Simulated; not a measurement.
Run report: BH$_{3}$ClOF, molecular dynamics (part 1 of 3)

System: BH$_{3}$ClOF.
Method: RKS BLYP/def2-SVP.

It belongs to a series of runs on one base structure; here: dynamics from the highest image of the converged band. Figures and captions count atoms from 1; the log counts them from 0 in places.

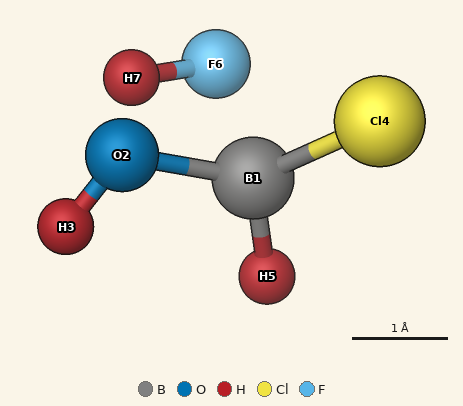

*The input geometry (ball-and-stick view, seen at a tilt; atoms are numbered from 1 in the order of the input).*

**Input file**
```yaml
crystal:
  periodic: [false, false, false]
  atoms:
    - { symbol: B, position_ang: [0.051033, 0.150523, 0.090545] }
    - { symbol: O, position_ang: [0.082227, -0.115825, 1.577277] }
    - { symbol: H, position_ang: [-0.801891, -0.379165, 1.902405] }
    - { symbol: Cl, position_ang: [1.524441, -0.388556, -0.778546] }
    - { symbol: H, position_ang: [-1.025209, 0.031039, -0.445478] }
    - { symbol: F, position_ang: [0.232372, 1.782106, 0.50616] }
    - { symbol: H, position_ang: [0.193627, 1.178278, 1.460737] }
basis:
  gaussian: { orbitals: def2-SVP }
hamiltonian:
  xc: blyp
md:
  timestep: 0.5
  n_steps: 200
  ensemble: nve
  temperature: 100.0
  initial_velocities: maxwell_boltzmann
  seed: 9065
```

Run as:
```bash
dft run input.yaml --threads 1 --pin off --max-ram 2048MiB --backend cpu --events-out ev --progress --plain --runs-dir out
```

**Output**
```
Engine: dft, aarch64-unknown-linux-gnu
Functional definition: BLYP
  parameter beta = 0.0042
  parameter a = 0.04918
  parameter b = 0.132
  parameter c = 0.2533
  parameter d = 0.349
  exchange = b88_x(beta = beta)
  correlation = lyp_c(a = a, b = b, c = c, d = d)
814 factors; their error is unknown
mean field evaluation 1: about -17999.5908 eV, gradient 5.1e1 eV
mean field evaluation 2: about -17988.0045 eV, gradient 9.4e1 eV
mean field evaluation 4: about -18004.0870 eV, gradient 6.2e0 eV
mean field evaluation 8: about -18004.1488 eV, gradient 1.0e-1 eV
mean field evaluation 16: about -18004.1127 eV, gradient 2.8e-5 eV
mean field -18004.11271325 eV, -661.6389385861 hartree, gradient 2.8e-5 eV, S^2 0.000000; 0 other end points of the search recorded, 0 dependent functions left out
the calculation of the forces begins
reference -18004.11297309 eV, -661.6389481348 hartree; 21, 21 occupied and 54, 54 virtual orbitals, 814 factors
md step     0: t =     0.00 fs  T =   100.0 K  F+E_penalty+E_count = -18004.11271325 eV  E_kin = 0.064630 eV  conserved = -18004.04808325 eV  (26 SCF iters)
these checks for a lower state are left out or cut short: starts, cluster_reference, orbital_swaps, neighbouring_geometries, increment
814 factors; their error is unknown
mean field -18004.11150421 eV, -661.6388941544 hartree, gradient 1.4e-5 eV, S^2 0.000000; 0 other end points of the search recorded, 0 dependent functions left out
the calculation of the forces begins
reference -18004.11176424 eV, -661.6389037107 hartree; 21, 21 occupied and 54, 54 virtual orbitals, 814 factors
md step     1: t =     0.50 fs  T =    98.2 K  F+E_penalty+E_count = -18004.11150421 eV  E_kin = 0.063441 eV  conserved = -18004.04806288 eV  (29 SCF iters)
[... from here on the SCF iterations and repeated set-up lines of each step are left out, up to the last step ...]
md step     2: t =     1.00 fs  T =    92.5 K  F+E_penalty+E_count = -18004.10781169 eV  E_kin = 0.059797 eV  conserved = -18004.04801477 eV  (29 SCF iters)
md step     3: t =     1.50 fs  T =    84.2 K  F+E_penalty+E_count = -18004.10237622 eV  E_kin = 0.054424 eV  conserved = -18004.04795250 eV  (29 SCF iters)
md step     4: t =     2.00 fs  T =    74.7 K  F+E_penalty+E_count = -18004.09616639 eV  E_kin = 0.048275 eV  conserved = -18004.04789160 eV  (29 SCF iters)
md step     5: t =     2.50 fs  T =    65.4 K  F+E_penalty+E_count = -18004.09013613 eV  E_kin = 0.042291 eV  conserved = -18004.04784473 eV  (29 SCF iters)
md step     6: t =     3.00 fs  T =    57.6 K  F+E_penalty+E_count = -18004.08502703 eV  E_kin = 0.037209 eV  conserved = -18004.04781791 eV  (29 SCF iters)
md step     7: t =     3.50 fs  T =    51.8 K  F+E_penalty+E_count = -18004.08126746 eV  E_kin = 0.033456 eV  conserved = -18004.04781132 eV  (30 SCF iters)
md step     8: t =     4.00 fs  T =    48.2 K  F+E_penalty+E_count = -18004.07896900 eV  E_kin = 0.031148 eV  conserved = -18004.04782057 eV  (29 SCF iters)
md step     9: t =     4.50 fs  T =    46.6 K  F+E_penalty+E_count = -18004.07799006 eV  E_kin = 0.030149 eV  conserved = -18004.04784059 eV  (30 SCF iters)
md step    10: t =     5.00 fs  T =    46.7 K  F+E_penalty+E_count = -18004.07801758 eV  E_kin = 0.030151 eV  conserved = -18004.04786670 eV  (29 SCF iters)
md step    11: t =     5.50 fs  T =    47.6 K  F+E_penalty+E_count = -18004.07864145 eV  E_kin = 0.030746 eV  conserved = -18004.04789588 eV  (29 SCF iters)
md step    12: t =     6.00 fs  T =    48.7 K  F+E_penalty+E_count = -18004.07941287 eV  E_kin = 0.031489 eV  conserved = -18004.04792338 eV  (29 SCF iters)
md step    13: t =     6.50 fs  T =    49.5 K  F+E_penalty+E_count = -18004.07990989 eV  E_kin = 0.031965 eV  conserved = -18004.04794475 eV  (29 SCF iters)
md step    14: t =     7.00 fs  T =    49.3 K  F+E_penalty+E_count = -18004.07981295 eV  E_kin = 0.031859 eV  conserved = -18004.04795412 eV  (29 SCF iters)
md step    15: t =     7.50 fs  T =    48.0 K  F+E_penalty+E_count = -18004.07899394 eV  E_kin = 0.031047 eV  conserved = -18004.04794646 eV  (29 SCF iters)
md step    16: t =     8.00 fs  T =    45.9 K  F+E_penalty+E_count = -18004.07759092 eV  E_kin = 0.029671 eV  conserved = -18004.04791995 eV  (30 SCF iters)
md step    17: t =     8.50 fs  T =    43.6 K  F+E_penalty+E_count = -18004.07603140 eV  E_kin = 0.028153 eV  conserved = -18004.04787827 eV  (27 SCF iters)
md step    18: t =     9.00 fs  T =    42.0 K  F+E_penalty+E_count = -18004.07497204 eV  E_kin = 0.027141 eV  conserved = -18004.04783098 eV  (29 SCF iters)
md step    19: t =     9.50 fs  T =    42.3 K  F+E_penalty+E_count = -18004.07514935 eV  E_kin = 0.027357 eV  conserved = -18004.04779186 eV  (29 SCF iters)
md step    20: t =    10.00 fs  T =    45.5 K  F+E_penalty+E_count = -18004.07717096 eV  E_kin = 0.029398 eV  conserved = -18004.04777264 eV  (29 SCF iters)
md step    21: t =    10.50 fs  T =    51.9 K  F+E_penalty+E_count = -18004.08132098 eV  E_kin = 0.033539 eV  conserved = -18004.04778209 eV  (29 SCF iters)
md step    22: t =    11.00 fs  T =    61.3 K  F+E_penalty+E_count = -18004.08743969 eV  E_kin = 0.039621 eV  conserved = -18004.04781855 eV  (29 SCF iters)
md step    23: t =    11.50 fs  T =    72.8 K  F+E_penalty+E_count = -18004.09494430 eV  E_kin = 0.047072 eV  conserved = -18004.04787192 eV  (30 SCF iters)
md step    24: t =    12.00 fs  T =    85.2 K  F+E_penalty+E_count = -18004.10298614 eV  E_kin = 0.055060 eV  conserved = -18004.04792635 eV  (30 SCF iters)
md step    25: t =    12.50 fs  T =    97.1 K  F+E_penalty+E_count = -18004.11069824 eV  E_kin = 0.062733 eV  conserved = -18004.04796571 eV  (31 SCF iters)
md step    26: t =    13.00 fs  T =   107.5 K  F+E_penalty+E_count = -18004.11744945 eV  E_kin = 0.069470 eV  conserved = -18004.04797906 eV  (30 SCF iters)
md step    27: t =    13.50 fs  T =   116.1 K  F+E_penalty+E_count = -18004.12302047 eV  E_kin = 0.075057 eV  conserved = -18004.04796395 eV  (30 SCF iters)
md step    28: t =    14.00 fs  T =   123.4 K  F+E_penalty+E_count = -18004.12764999 eV  E_kin = 0.079724 eV  conserved = -18004.04792639 eV  (30 SCF iters)
md step    29: t =    14.50 fs  T =   130.1 K  F+E_penalty+E_count = -18004.13194730 eV  E_kin = 0.084069 eV  conserved = -18004.04787846 eV  (30 SCF iters)
md step    30: t =    15.00 fs  T =   137.5 K  F+E_penalty+E_count = -18004.13670894 eV  E_kin = 0.088875 eV  conserved = -18004.04783437 eV  (29 SCF iters)
md step    31: t =    15.50 fs  T =   146.8 K  F+E_penalty+E_count = -18004.14270005 eV  E_kin = 0.094894 eV  conserved = -18004.04780645 eV  (29 SCF iters)
md step    32: t =    16.00 fs  T =   158.8 K  F+E_penalty+E_count = -18004.15046215 eV  E_kin = 0.102660 eV  conserved = -18004.04780261 eV  (29 SCF iters)
md step    33: t =    16.50 fs  T =   173.9 K  F+E_penalty+E_count = -18004.16019438 eV  E_kin = 0.112371 eV  conserved = -18004.04782371 eV  (29 SCF iters)
md step    34: t =    17.00 fs  T =   191.7 K  F+E_penalty+E_count = -18004.17174122 eV  E_kin = 0.123878 eV  conserved = -18004.04786315 eV  (29 SCF iters)
md step    35: t =    17.50 fs  T =   211.6 K  F+E_penalty+E_count = -18004.18469594 eV  E_kin = 0.136788 eV  conserved = -18004.04790749 eV  (28 SCF iters)
md step    36: t =    18.00 fs  T =   233.1 K  F+E_penalty+E_count = -18004.19860646 eV  E_kin = 0.150668 eV  conserved = -18004.04793864 eV  (27 SCF iters)
md step    37: t =    18.50 fs  T =   255.8 K  F+E_penalty+E_count = -18004.21323862 eV  E_kin = 0.165298 eV  conserved = -18004.04794013 eV  (28 SCF iters)
md step    38: t =    19.00 fs  T =   279.9 K  F+E_penalty+E_count = -18004.22880638 eV  E_kin = 0.180902 eV  conserved = -18004.04790479 eV  (28 SCF iters)
md step    39: t =    19.50 fs  T =   306.7 K  F+E_penalty+E_count = -18004.24605019 eV  E_kin = 0.198207 eV  conserved = -18004.04784273 eV  (28 SCF iters)
md step    40: t =    20.00 fs  T =   337.7 K  F+E_penalty+E_count = -18004.26605712 eV  E_kin = 0.218275 eV  conserved = -18004.04778209 eV  (28 SCF iters)
md step    41: t =    20.50 fs  T =   374.5 K  F+E_penalty+E_count = -18004.28982226 eV  E_kin = 0.242063 eV  conserved = -18004.04775908 eV  (28 SCF iters)
md step    42: t =    21.00 fs  T =   417.6 K  F+E_penalty+E_count = -18004.31771596 eV  E_kin = 0.269918 eV  conserved = -18004.04779779 eV  (28 SCF iters)
md step    43: t =    21.50 fs  T =   466.1 K  F+E_penalty+E_count = -18004.34914781 eV  E_kin = 0.301254 eV  conserved = -18004.04789391 eV  (28 SCF iters)
md step    44: t =    22.00 fs  T =   517.8 K  F+E_penalty+E_count = -18004.38265724 eV  E_kin = 0.334642 eV  conserved = -18004.04801498 eV  (28 SCF iters)
md step    45: t =    22.50 fs  T =   569.9 K  F+E_penalty+E_count = -18004.41641750 eV  E_kin = 0.368299 eV  conserved = -18004.04811834 eV  (28 SCF iters)
md step    46: t =    23.00 fs  T =   620.0 K  F+E_penalty+E_count = -18004.44888954 eV  E_kin = 0.400717 eV  conserved = -18004.04817294 eV  (28 SCF iters)
md step    47: t =    23.50 fs  T =   667.1 K  F+E_penalty+E_count = -18004.47930366 eV  E_kin = 0.431133 eV  conserved = -18004.04817046 eV  (28 SCF iters)
md step    48: t =    24.00 fs  T =   711.2 K  F+E_penalty+E_count = -18004.50779256 eV  E_kin = 0.459669 eV  conserved = -18004.04812393 eV  (28 SCF iters)
md step    49: t =    24.50 fs  T =   753.7 K  F+E_penalty+E_count = -18004.53519093 eV  E_kin = 0.487131 eV  conserved = -18004.04805944 eV  (28 SCF iters)
md step    50: t =    25.00 fs  T =   796.3 K  F+E_penalty+E_count = -18004.56262543 eV  E_kin = 0.514618 eV  conserved = -18004.04800735 eV  (28 SCF iters)
md step    51: t =    25.50 fs  T =   840.2 K  F+E_penalty+E_count = -18004.59103051 eV  E_kin = 0.543034 eV  conserved = -18004.04799623 eV  (27 SCF iters)
md step    52: t =    26.00 fs  T =   886.0 K  F+E_penalty+E_count = -18004.62069703 eV  E_kin = 0.572650 eV  conserved = -18004.04804732 eV  (27 SCF iters)
md step    53: t =    26.50 fs  T =   932.7 K  F+E_penalty+E_count = -18004.65094619 eV  E_kin = 0.602778 eV  conserved = -18004.04816795 eV  (27 SCF iters)
md step    54: t =    27.00 fs  T =   977.4 K  F+E_penalty+E_count = -18004.68003079 eV  E_kin = 0.631686 eV  conserved = -18004.04834444 eV  (27 SCF iters)
md step    55: t =    27.50 fs  T =  1016.3 K  F+E_penalty+E_count = -18004.70537697 eV  E_kin = 0.656841 eV  conserved = -18004.04853591 eV  (27 SCF iters)
md step    56: t =    28.00 fs  T =  1045.3 K  F+E_penalty+E_count = -18004.72424750 eV  E_kin = 0.675572 eV  conserved = -18004.04867536 eV  (26 SCF iters)
md step    57: t =    28.50 fs  T =  1061.5 K  F+E_penalty+E_count = -18004.73477039 eV  E_kin = 0.686077 eV  conserved = -18004.04869349 eV  (27 SCF iters)
md step    58: t =    29.00 fs  T =  1065.2 K  F+E_penalty+E_count = -18004.73697337 eV  E_kin = 0.688414 eV  conserved = -18004.04855953 eV  (27 SCF iters)
md step    59: t =    29.50 fs  T =  1059.6 K  F+E_penalty+E_count = -18004.73317137 eV  E_kin = 0.684842 eV  conserved = -18004.04832927 eV  (26 SCF iters)
md step    60: t =    30.00 fs  T =  1050.5 K  F+E_penalty+E_count = -18004.72706207 eV  E_kin = 0.678920 eV  conserved = -18004.04814200 eV  (27 SCF iters)
md step    61: t =    30.50 fs  T =  1042.1 K  F+E_penalty+E_count = -18004.72163665 eV  E_kin = 0.673500 eV  conserved = -18004.04813666 eV  (27 SCF iters)
md step    62: t =    31.00 fs  T =  1034.8 K  F+E_penalty+E_count = -18004.71715658 eV  E_kin = 0.668817 eV  conserved = -18004.04833909 eV  (27 SCF iters)
md step    63: t =    31.50 fs  T =  1024.6 K  F+E_penalty+E_count = -18004.71080475 eV  E_kin = 0.662174 eV  conserved = -18004.04863030 eV  (28 SCF iters)
md step    64: t =    32.00 fs  T =  1005.1 K  F+E_penalty+E_count = -18004.69844295 eV  E_kin = 0.649609 eV  conserved = -18004.04883426 eV  (27 SCF iters)
md step    65: t =    32.50 fs  T =   972.3 K  F+E_penalty+E_count = -18004.67723137 eV  E_kin = 0.628397 eV  conserved = -18004.04883459 eV  (28 SCF iters)
md step    66: t =    33.00 fs  T =   926.5 K  F+E_penalty+E_count = -18004.64740843 eV  E_kin = 0.598785 eV  conserved = -18004.04862337 eV  (28 SCF iters)
md step    67: t =    33.50 fs  T =   873.0 K  F+E_penalty+E_count = -18004.61246199 eV  E_kin = 0.564188 eV  conserved = -18004.04827351 eV  (28 SCF iters)
md step    68: t =    34.00 fs  T =   820.3 K  F+E_penalty+E_count = -18004.57804012 eV  E_kin = 0.530154 eV  conserved = -18004.04788660 eV  (27 SCF iters)
md step    69: t =    34.50 fs  T =   778.0 K  F+E_penalty+E_count = -18004.55036397 eV  E_kin = 0.502807 eV  conserved = -18004.04755658 eV  (27 SCF iters)
md step    70: t =    35.00 fs  T =   754.1 K  F+E_penalty+E_count = -18004.53472045 eV  E_kin = 0.487365 eV  conserved = -18004.04735520 eV  (28 SCF iters)
md step    71: t =    35.50 fs  T =   753.5 K  F+E_penalty+E_count = -18004.53430161 eV  E_kin = 0.486975 eV  conserved = -18004.04732682 eV  (27 SCF iters)
md step    72: t =    36.00 fs  T =   776.8 K  F+E_penalty+E_count = -18004.54950167 eV  E_kin = 0.502020 eV  conserved = -18004.04748172 eV  (27 SCF iters)
md step    73: t =    36.50 fs  T =   820.0 K  F+E_penalty+E_count = -18004.57778463 eV  E_kin = 0.529998 eV  conserved = -18004.04778637 eV  (27 SCF iters)
md step    74: t =    37.00 fs  T =   875.9 K  F+E_penalty+E_count = -18004.61426982 eV  E_kin = 0.566114 eV  conserved = -18004.04815565 eV  (27 SCF iters)
md step    75: t =    37.50 fs  T =   935.5 K  F+E_penalty+E_count = -18004.65310535 eV  E_kin = 0.604639 eV  conserved = -18004.04846605 eV  (27 SCF iters)
md step    76: t =    38.00 fs  T =   991.5 K  F+E_penalty+E_count = -18004.68938109 eV  E_kin = 0.640777 eV  conserved = -18004.04860404 eV  (26 SCF iters)
md step    77: t =    38.50 fs  T =  1040.2 K  F+E_penalty+E_count = -18004.72082429 eV  E_kin = 0.672285 eV  conserved = -18004.04853932 eV  (27 SCF iters)
md step    78: t =    39.00 fs  T =  1082.8 K  F+E_penalty+E_count = -18004.74818900 eV  E_kin = 0.699817 eV  conserved = -18004.04837245 eV  (27 SCF iters)
md step    79: t =    39.50 fs  T =  1122.4 K  F+E_penalty+E_count = -18004.77370888 eV  E_kin = 0.725424 eV  conserved = -18004.04828510 eV  (27 SCF iters)
md step    80: t =    40.00 fs  T =  1160.5 K  F+E_penalty+E_count = -18004.79841711 eV  E_kin = 0.750020 eV  conserved = -18004.04839719 eV  (27 SCF iters)
md step    81: t =    40.50 fs  T =  1194.1 K  F+E_penalty+E_count = -18004.82040363 eV  E_kin = 0.771743 eV  conserved = -18004.04866046 eV  (27 SCF iters)
md step    82: t =    41.00 fs  T =  1217.1 K  F+E_penalty+E_count = -18004.83551811 eV  E_kin = 0.786615 eV  conserved = -18004.04890294 eV  (27 SCF iters)
md step    83: t =    41.50 fs  T =  1223.8 K  F+E_penalty+E_count = -18004.83989497 eV  E_kin = 0.790922 eV  conserved = -18004.04897266 eV  (27 SCF iters)
md step    84: t =    42.00 fs  T =  1212.2 K  F+E_penalty+E_count = -18004.83225804 eV  E_kin = 0.783427 eV  conserved = -18004.04883112 eV  (27 SCF iters)
md step    85: t =    42.50 fs  T =  1185.3 K  F+E_penalty+E_count = -18004.81457587 eV  E_kin = 0.766030 eV  conserved = -18004.04854562 eV  (27 SCF iters)
md step    86: t =    43.00 fs  T =  1149.4 K  F+E_penalty+E_count = -18004.79111213 eV  E_kin = 0.742888 eV  conserved = -18004.04822381 eV  (28 SCF iters)
md step    87: t =    43.50 fs  T =  1112.2 K  F+E_penalty+E_count = -18004.76677158 eV  E_kin = 0.718807 eV  conserved = -18004.04796414 eV  (28 SCF iters)
md step    88: t =    44.00 fs  T =  1079.6 K  F+E_penalty+E_count = -18004.74554705 eV  E_kin = 0.697717 eV  conserved = -18004.04782978 eV  (28 SCF iters)
md step    89: t =    44.50 fs  T =  1054.7 K  F+E_penalty+E_count = -18004.72948092 eV  E_kin = 0.681634 eV  conserved = -18004.04784701 eV  (28 SCF iters)
md step    90: t =    45.00 fs  T =  1037.0 K  F+E_penalty+E_count = -18004.71823280 eV  E_kin = 0.670228 eV  conserved = -18004.04800516 eV  (28 SCF iters)
md step    91: t =    45.50 fs  T =  1022.8 K  F+E_penalty+E_count = -18004.70926613 eV  E_kin = 0.661011 eV  conserved = -18004.04825561 eV  (28 SCF iters)
md step    92: t =    46.00 fs  T =  1006.0 K  F+E_penalty+E_count = -18004.69866946 eV  E_kin = 0.650161 eV  conserved = -18004.04850802 eV  (28 SCF iters)
md step    93: t =    46.50 fs  T =   980.9 K  F+E_penalty+E_count = -18004.68260568 eV  E_kin = 0.633960 eV  conserved = -18004.04864549 eV  (28 SCF iters)
md step    94: t =    47.00 fs  T =   944.7 K  F+E_penalty+E_count = -18004.65914160 eV  E_kin = 0.610578 eV  conserved = -18004.04856383 eV  (28 SCF iters)
md step    95: t =    47.50 fs  T =   899.8 K  F+E_penalty+E_count = -18004.62979321 eV  E_kin = 0.581552 eV  conserved = -18004.04824096 eV  (27 SCF iters)
md step    96: t =    48.00 fs  T =   854.0 K  F+E_penalty+E_count = -18004.59974308 eV  E_kin = 0.551951 eV  conserved = -18004.04779220 eV  (28 SCF iters)
md step    97: t =    48.50 fs  T =   817.8 K  F+E_penalty+E_count = -18004.57598895 eV  E_kin = 0.528552 eV  conserved = -18004.04743681 eV  (28 SCF iters)
md step    98: t =    49.00 fs  T =   799.4 K  F+E_penalty+E_count = -18004.56401298 eV  E_kin = 0.516654 eV  conserved = -18004.04735887 eV  (28 SCF iters)
md step    99: t =    49.50 fs  T =   800.7 K  F+E_penalty+E_count = -18004.56503288 eV  E_kin = 0.517461 eV  conserved = -18004.04757234 eV  (28 SCF iters)
md step   100: t =    50.00 fs  T =   816.7 K  F+E_penalty+E_count = -18004.57577680 eV  E_kin = 0.527852 eV  conserved = -18004.04792497 eV  (28 SCF iters)
md step   101: t =    50.50 fs  T =   839.4 K  F+E_penalty+E_count = -18004.59073958 eV  E_kin = 0.542512 eV  conserved = -18004.04822759 eV  (28 SCF iters)
md step   102: t =    51.00 fs  T =   861.4 K  F+E_penalty+E_count = -18004.60506988 eV  E_kin = 0.556699 eV  conserved = -18004.04837114 eV  (30 SCF iters)
md step   103: t =    51.50 fs  T =   878.8 K  F+E_penalty+E_count = -18004.61632402 eV  E_kin = 0.567973 eV  conserved = -18004.04835124 eV  (29 SCF iters)
md step   104: t =    52.00 fs  T =   891.9 K  F+E_penalty+E_count = -18004.62463385 eV  E_kin = 0.576407 eV  conserved = -18004.04822675 eV  (29 SCF iters)
md step   105: t =    52.50 fs  T =   903.2 K  F+E_penalty+E_count = -18004.63183944 eV  E_kin = 0.583766 eV  conserved = -18004.04807376 eV  (28 SCF iters)
md step   106: t =    53.00 fs  T =   916.5 K  F+E_penalty+E_count = -18004.64029491 eV  E_kin = 0.592337 eV  conserved = -18004.04795820 eV  (28 SCF iters)
md step   107: t =    53.50 fs  T =   934.4 K  F+E_penalty+E_count = -18004.65179816 eV  E_kin = 0.603872 eV  conserved = -18004.04792615 eV  (29 SCF iters)
```

Timing: the BLYP/def2-SVP dynamics run behind this (7 atoms in its input) took 6.6 min of wall time on one thread of Arm Neoverse V1, with a peak memory of 0.14 GiB. The host was shared, so the time is rough. The program was a development build.
